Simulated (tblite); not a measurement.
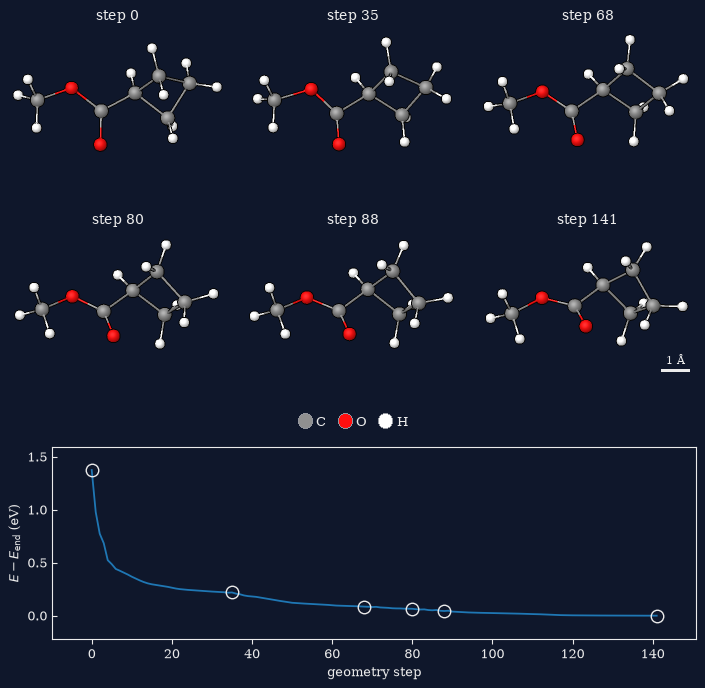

Frames of a relaxation of C6H10O2 (charge +1, multiplicity 2), marked on the history of the run. The picture is a ball-and-stick view, seen at a tilt.

Level of theory: tblite, GFN2-xTB geometry optimisation, gas phase. 

Q: Describe the path.

A: The largest moves after the best rigid fit, 2.19 Å, are those of H atoms. Largest moves by element: H 2.19 Å, O 1.33 Å, C 0.89 Å. Some distances before and after: C–O 1.392 → 1.285 Å, C–C 1.493 → 1.568 Å, C–O 1.259 → 1.201 Å, C–O 1.400 → 1.439 Å. Bond angles that change, for instance: C–C–H 108.0° → 120.7°, H–C–H 119.2° → 106.7°, C–C–H 110.0° → 121.9°. Groups turn about C–C by about 50°, C–O by about 35°. After 141 geometry steps the energy has fallen by 1.374 eV. From step 0 to 35: H atoms move most (0.69 Å), energy −1.155 eV. From step 35 to 68: an H atom moves most (0.76 Å), energy −0.133 eV. From step 68 to 80: an H atom moves most (0.61 Å), energy −0.021 eV. From step 80 to 88: H atoms move most (0.16 Å), energy −0.021 eV. From step 88 to 141: an O atom moves most (0.44 Å), energy −0.044 eV.

Time and hardware: the GFN2-xTB geometry optimisation behind this (18 atoms in its input) took 0.92 s on one thread of Arm Neoverse V1, with a peak memory of 0.18 GiB. The host was shared with other jobs, which can slow a run.
